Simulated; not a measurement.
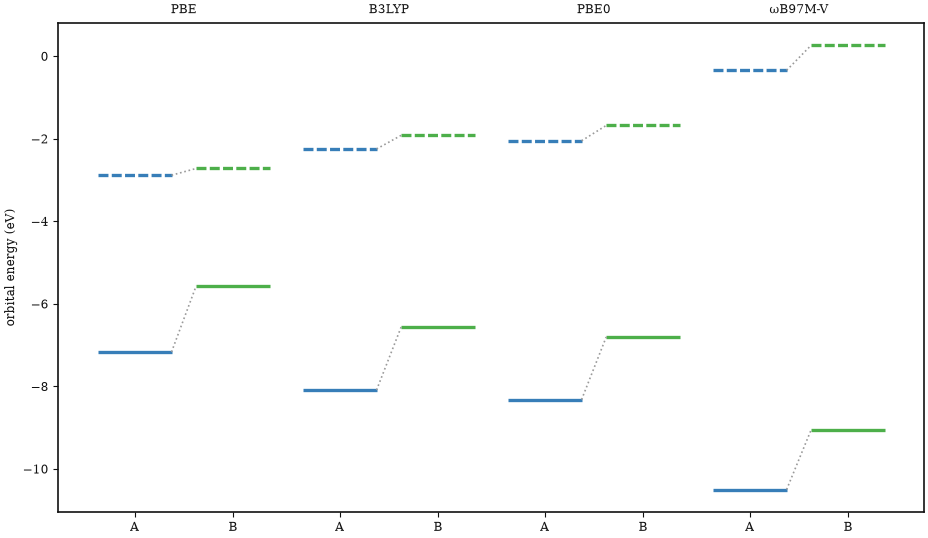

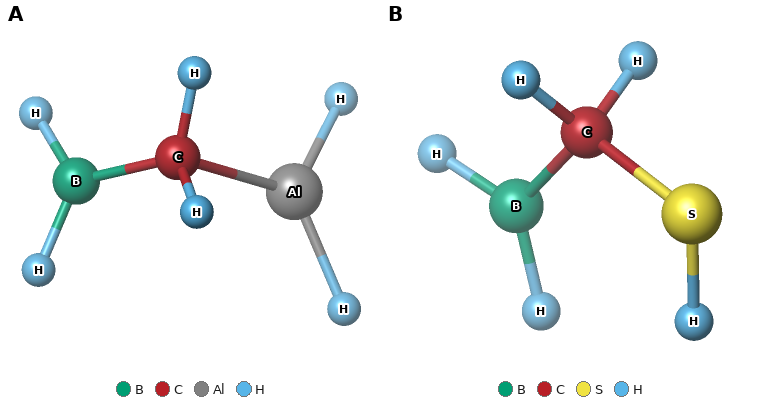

One change: A, CH₆AlB (SMILES B[CH2][AlH2]), becomes B, CH₅BS (SMILES BCS). AlH₂ on C is replaced by SH. HOMO (solid) and LUMO (dashed) computed in def2-TZVPP at PBE0-D4/def2-TZVP geometries, both minima by their frequencies, gas phase. Empty levels above zero depend strongly on the basis.

### What does the change do to HOMO and LUMO?

PBE: the HOMO rises by 1.60 eV, the LUMO rises by 0.16 eV, and the separation goes from 4.28 to 2.85 eV. B3LYP: the HOMO rises by 1.53 eV, the LUMO rises by 0.33 eV, and the separation goes from 5.84 to 4.64 eV. PBE0: the HOMO rises by 1.52 eV, the LUMO rises by 0.37 eV, and the separation goes from 6.27 to 5.13 eV. ωB97M-V: the HOMO rises by 1.45 eV, the LUMO rises by 0.61 eV, and the separation goes from 10.16 to 9.31 eV.

### Do the functionals agree on the effect?

They agree on the direction for both levels; the HOMO shift lies between 1.45 and 1.60 eV and the LUMO shift between 0.16 and 0.61 eV, while the separations themselves differ by up to 6.5 eV between functionals.
